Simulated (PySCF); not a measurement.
## Geometry relaxation, with input and output: C₅H₂MoO₅S

System: C₅H₂MoO₅S (Mo(H2S)(CO)5).
Method: PBE0-D3(BJ)/def2-SVP geometry optimisation, gas phase (PySCF 2.14.0).

It belongs to a series of runs on one base structure; here: one ligand: CO to H2S.

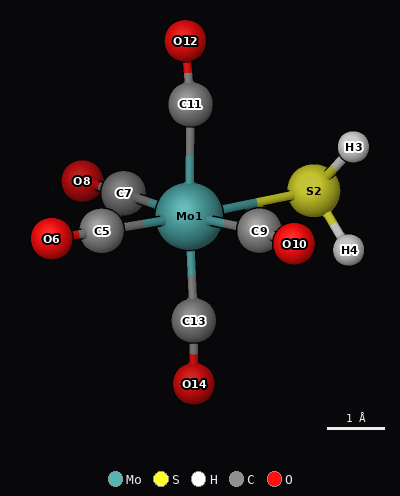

Figure 1. The structure as given in the input (ball-and-stick view, seen at a tilt; atoms are numbered from 1 in the order of the input). Sticks mark near contacts.

Key numbers

```json
{"quantity": "outcome", "value": "converged"}
{"quantity": "total energy", "value": "−1033.078153 hartree"}
{"quantity": "dipole moment", "value": "4.53 D"}
{"quantity": "point group", "value": "C1"}
{"quantity": "hardware", "value": "1 CPU thread, shared host"}
{"quantity": "wall time", "value": "4.1 min"}
{"quantity": "peak memory", "value": "0.98 GiB"}
```

Remarks

The run takes a singlet; with an open-shell metal another spin state may lie lower.

Input file
```
{"job": {"xc": "PBE0", "basis": "def2-SVP", "d3": "d3bj", "grid": 1, "maxiter": 30, "shake": 0.03, "kind": "geom"}, "charge": 0, "multiplicity": 1}
Mo     0.186460    -0.073720    -0.224990
S      0.102760    -0.012880     2.465430
H     -0.872760     0.931110     2.624190
H     -0.663700    -0.976510     2.637820
C      0.108190    -0.016290    -2.214850
O      0.090400     0.018430    -3.328890
C      2.124120    -0.004880    -0.211720
O      3.275460     0.017880    -0.256320
C     -1.844940     0.023780    -0.200630
O     -2.983380     0.004510    -0.291910
C      0.117970     1.961540    -0.203220
O      0.183530     3.108210    -0.244180
C      0.052660    -1.933610    -0.261630
O      0.103800    -3.091380    -0.245870
```

The first line tells a small driver script what to run in PySCF; the rest is the geometry in Å.

Run as:
```bash
OMP_NUM_THREADS=1 python <driver script> task.json out
```

What the program printed
```
step   0  E = -1033.04291415  max force = 0.093373
step   1  E = -1033.07495550  max force = 0.026344
step   2  E = -1033.07742904  max force = 0.006416
step   3  E = -1033.07771222  max force = 0.005103
step   4  E = -1033.07804191  max force = 0.002059
step   5  E = -1033.07812046  max force = 0.000976
step   6  E = -1033.07814640  max force = 0.000492
step   7  E = -1033.07815279  max force = 0.000204
optimisation converged
```

Trajectory as extended XYZ (Å, eV, eV/Å), 8 frames, from step=0 to step=7
```
14
Properties=species:S:1:pos:R:3:forces:R:3 step=0 energy=-28110.52951
Mo    0.1865   -0.0737   -0.2250   -3.4275   4.4948   0.8753
S     0.1028   -0.0129    2.4654    2.3020   3.1150  -0.9493
H    -0.8728    0.9311    2.6242    0.2342  -0.3622   0.0409
H    -0.6637   -0.9765    2.6378   -2.4260  -2.8951   0.6427
C     0.1082   -0.0163   -2.2149    0.6450  -0.3415   4.1551
O     0.0904    0.0184   -3.3289   -0.2442   0.1643  -4.1090
C     2.1241   -0.0049   -0.2117    2.7093  -0.6607  -0.4964
O     3.2755    0.0179   -0.2563   -0.4488   0.2110   0.1885
C    -1.8449    0.0238   -0.2006   -0.3826  -0.6412  -0.4377
O    -2.9834    0.0045   -0.2919   -0.2652   0.2573   0.2018
C     0.1180    1.9615   -0.2032    1.1016   1.6229  -0.1118
O     0.1835    3.1082   -0.2442   -0.4589  -0.6458   0.0597
C     0.0527   -1.9336   -0.2616    1.2921  -4.8014   0.0384
O     0.1038   -3.0914   -0.2459   -0.6312   0.4826  -0.0982
14
Properties=species:S:1:pos:R:3:forces:R:3 step=1 energy=-28111.40140
Mo    0.1442   -0.0082   -0.2052   -0.5051   0.5446  -0.2010
S     0.0913   -0.0136    2.4523    0.2169   0.0594  -0.4196
H    -0.8779    0.9011    2.6720   -0.0579  -0.0180   0.0912
H    -0.7360   -1.0570    2.6578   -0.1159  -0.0558   0.1163
C     0.1351    0.0228   -2.1932    0.0070  -0.1067   1.3547
O     0.1257    0.0494   -3.3333   -0.0105   0.0256  -1.0354
C     2.2002   -0.0222   -0.2645    0.2252   0.0421   0.1347
O     3.3478   -0.0083   -0.3187   -0.5600  -0.0390  -0.0261
C    -1.9304    0.0260   -0.2043    0.5662  -0.1633  -0.1891
O    -3.0726    0.0173   -0.2692   -0.0485   0.0654   0.0844
C     0.1482    2.0906   -0.2378    0.2582  -0.6009   0.0533
O     0.1783    3.2327   -0.3020   -0.1012  -0.1689   0.0093
C     0.1115   -2.0598   -0.2138    0.2147  -0.6513   0.1197
O     0.1153   -3.2146   -0.1969   -0.0891   1.0667  -0.0924
14
Properties=species:S:1:pos:R:3:forces:R:3 step=2 energy=-28111.46871
Mo    0.1114    0.0018   -0.2201   -0.0042  -0.0777   0.3299
S     0.1645    0.0185    2.4011   -0.1593  -0.1863  -0.1701
H    -0.7946    0.9270    2.6848   -0.0267   0.0226   0.0780
H    -0.6576   -1.0244    2.6883    0.0962   0.1296   0.0535
C     0.0913    0.0066   -2.1873    0.1639   0.0775   0.0216
O     0.0726    0.0191   -3.3356   -0.0302  -0.0277  -0.1564
C     2.1582   -0.0056   -0.1898    0.1116   0.0359  -0.1401
O     3.3026    0.0089   -0.2014   -0.0966  -0.0336   0.0226
C    -1.9288    0.0046   -0.2801    0.1196   0.0186   0.0164
O    -3.0704   -0.0056   -0.3600   -0.1095   0.0083   0.0224
C     0.1565    2.0500   -0.2133   -0.0783  -0.2883  -0.1474
O     0.1860    3.1914   -0.2555    0.0192   0.2221   0.0492
C     0.0990   -2.0449   -0.2411   -0.0161  -0.0969   0.0646
O     0.0899   -3.1913   -0.2469    0.0104   0.1959  -0.0441
14
Properties=species:S:1:pos:R:3:forces:R:3 step=3 energy=-28111.47642
Mo    0.1195    0.0105   -0.2058    0.1932  -0.1416  -0.0465
S     0.1075   -0.0076    2.4018   -0.0809  -0.0530  -0.0690
H    -0.8525    0.8967    2.7056    0.0238   0.0105   0.0369
H    -0.7144   -1.0469    2.6939    0.0718   0.0643   0.0151
C     0.1406    0.0256   -2.1763   -0.1062  -0.0348  -0.2624
O     0.1405    0.0389   -3.3274    0.0326  -0.0012   0.1782
C     2.1636   -0.0140   -0.2525   -0.0271   0.0836   0.2050
O     3.3053   -0.0157   -0.3051    0.1004  -0.0348  -0.0705
C    -1.9127    0.0223   -0.2334   -0.1136   0.0046  -0.0474
O    -3.0567    0.0220   -0.2862   -0.0377   0.0054   0.0225
C     0.1488    2.0423   -0.2409   -0.0231   0.0519   0.0533
O     0.1671    3.1846   -0.2968    0.0080   0.1461  -0.0089
C     0.1157   -2.0298   -0.2123   -0.0599   0.0843   0.0236
O     0.1082   -3.1729   -0.2213    0.0186  -0.1854  -0.0298
14
Properties=species:S:1:pos:R:3:forces:R:3 step=4 energy=-28111.48539
Mo    0.1163    0.0049   -0.2130    0.0062  -0.0119  -0.0195
S     0.1291    0.0045    2.3929   -0.0498  -0.0061  -0.0806
H    -0.8220    0.9129    2.7139    0.0243   0.0012   0.0241
H    -0.6830   -1.0298    2.7140    0.0181   0.0032   0.0263
C     0.1299    0.0137   -2.1896    0.0065   0.0018  -0.0730
O     0.1287    0.0223   -3.3399    0.0054  -0.0060   0.1059
C     2.1638   -0.0150   -0.2233   -0.0388   0.0431   0.0448
O     3.3066   -0.0194   -0.2627    0.0351  -0.0178  -0.0182
C    -1.9238    0.0202   -0.2548   -0.0336  -0.0235  -0.0169
O    -3.0679    0.0221   -0.3120    0.0336   0.0123   0.0195
C     0.1377    2.0471   -0.2294    0.0177   0.0437  -0.0251
O     0.1537    3.1911   -0.2729   -0.0089  -0.0212   0.0147
C     0.1086   -2.0372   -0.2302   -0.0200   0.0622   0.0183
O     0.1029   -3.1812   -0.2497    0.0040  -0.0811  -0.0202
14
Properties=species:S:1:pos:R:3:forces:R:3 step=5 energy=-28111.48753
Mo    0.1123    0.0028   -0.2158   -0.0031   0.0340   0.0151
S     0.1331    0.0059    2.3820   -0.0155   0.0063  -0.0336
H    -0.8069    0.9174    2.7250    0.0115   0.0052   0.0126
H    -0.6705   -1.0255    2.7289   -0.0030  -0.0153   0.0179
C     0.1324    0.0096   -2.1914    0.0192  -0.0036  -0.0375
O     0.1362    0.0149   -3.3410    0.0015  -0.0012   0.0333
C     2.1601   -0.0066   -0.2131   -0.0144  -0.0210  -0.0014
O     3.3031   -0.0110   -0.2503    0.0061   0.0043   0.0002
C    -1.9284    0.0154   -0.2616   -0.0180  -0.0064  -0.0022
O    -3.0726    0.0194   -0.3151    0.0265   0.0062   0.0111
C     0.1378    2.0472   -0.2313   -0.0166   0.0355  -0.0181
O     0.1541    3.1915   -0.2693    0.0001  -0.0502   0.0078
C     0.0989   -2.0402   -0.2376    0.0084   0.0138   0.0034
O     0.0911   -3.1845   -0.2662   -0.0027  -0.0076  -0.0083
14
Properties=species:S:1:pos:R:3:forces:R:3 step=6 energy=-28111.48823
Mo    0.1098    0.0035   -0.2183   -0.0253  -0.0022   0.0127
S     0.1355    0.0082    2.3737    0.0081   0.0086   0.0081
H    -0.7930    0.9233    2.7379    0.0027   0.0048  -0.0009
H    -0.6608   -1.0207    2.7443   -0.0111  -0.0155   0.0022
C     0.1397    0.0073   -2.1942    0.0157   0.0046  -0.0038
O     0.1503    0.0093   -3.3434    0.0009  -0.0009  -0.0027
C     2.1573   -0.0146   -0.2069    0.0030   0.0106  -0.0226
O     3.3004   -0.0264   -0.2427   -0.0041   0.0003   0.0105
C    -1.9305    0.0204   -0.2655   -0.0047  -0.0123   0.0080
O    -3.0747    0.0305   -0.3135    0.0063   0.0017   0.0022
C     0.1223    2.0474   -0.2334    0.0235   0.0135  -0.0097
O     0.1303    3.1917   -0.2671   -0.0082  -0.0202   0.0002
C     0.1000   -2.0398   -0.2450   -0.0057  -0.0090  -0.0050
O     0.0941   -3.1839   -0.2828   -0.0011   0.0160   0.0010
14
Properties=species:S:1:pos:R:3:forces:R:3 step=7 energy=-28111.48840
Mo    0.1094    0.0031   -0.2180   -0.0016   0.0047  -0.0105
S     0.1325    0.0066    2.3751    0.0079  -0.0005   0.0046
H    -0.7941    0.9232    2.7403    0.0012   0.0016  -0.0027
H    -0.6650   -1.0223    2.7453   -0.0050  -0.0024  -0.0025
C     0.1427    0.0075   -2.1946   -0.0019  -0.0007   0.0101
O     0.1559    0.0098   -3.3438    0.0037   0.0003  -0.0017
C     2.1568   -0.0100   -0.2097   -0.0018  -0.0090  -0.0031
O     3.3000   -0.0191   -0.2461   -0.0008   0.0044   0.0049
C    -1.9312    0.0173   -0.2621    0.0014   0.0019   0.0027
O    -3.0754    0.0264   -0.3073   -0.0001  -0.0014   0.0021
C     0.1270    2.0467   -0.2356   -0.0038  -0.0027   0.0014
O     0.1365    3.1908   -0.2707   -0.0003   0.0021  -0.0033
C     0.0966   -2.0399   -0.2455    0.0028  -0.0011  -0.0017
O     0.0887   -3.1839   -0.2841   -0.0018   0.0029  -0.0002
```

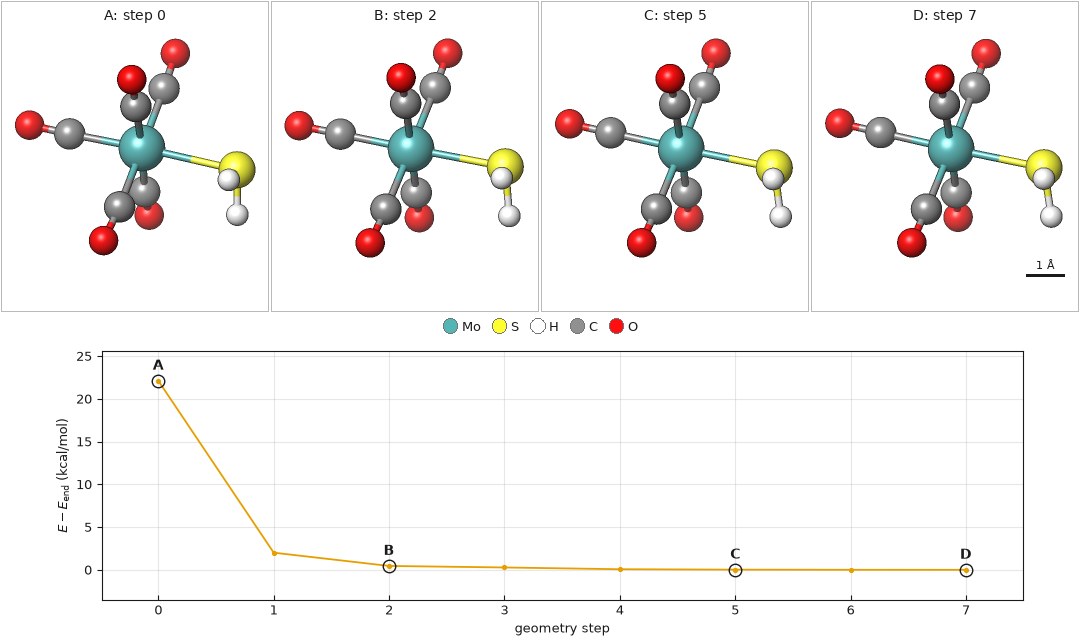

Figure 2. Frames of the relaxation (ball-and-stick view, seen at a tilt) above the curves, on which the letters mark them (steps are counted from 0).

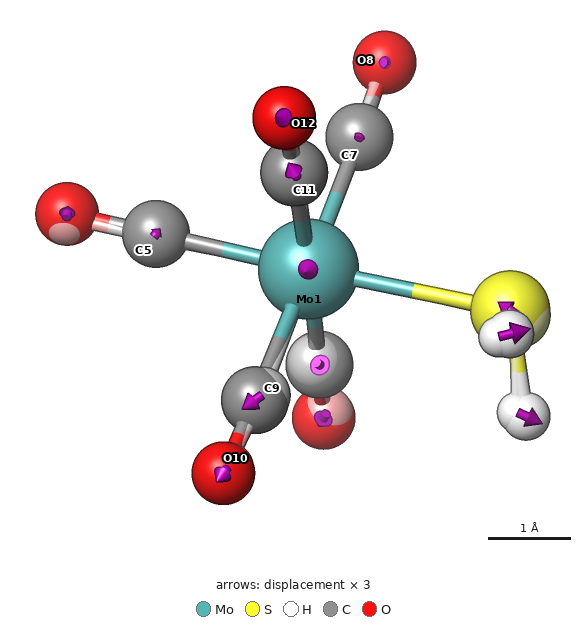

Figure 3. Start (faint) and end (solid) with the displacements as pink arrows, magnified 3 times (ball-and-stick view, seen at a tilt). The two geometries are laid on each other by the best rigid fit. The energy falls by 22.1 kcal/mol in 7 geometry steps. The largest force component goes from 4.8 to 0.011 eV/Å. The atom that moves furthest after the best rigid fit is H3 (0.14 Å). Largest moves by element: H 0.14 Å, C 0.12 Å, Mo 0.11 Å, O 0.10 Å, S 0.10 Å. Among the contacts that change: Mo1–C13 1.865 → 2.043 Å, S2–H4 1.243 → 1.353 Å, Mo1–C7 1.939 → 2.047 Å, Mo1–S2 2.692 → 2.593 Å. Among the angles that change: Mo1–S2–H4 98.1° → 105.5°, Mo1–S2–H3 98.9° → 105.3°, C7–Mo1–C13 96.2° → 90.0°. (Atoms are counted from 1 in the order of the input.)

Hardware: one thread of Arm Neoverse V2. The machine was shared with other jobs.
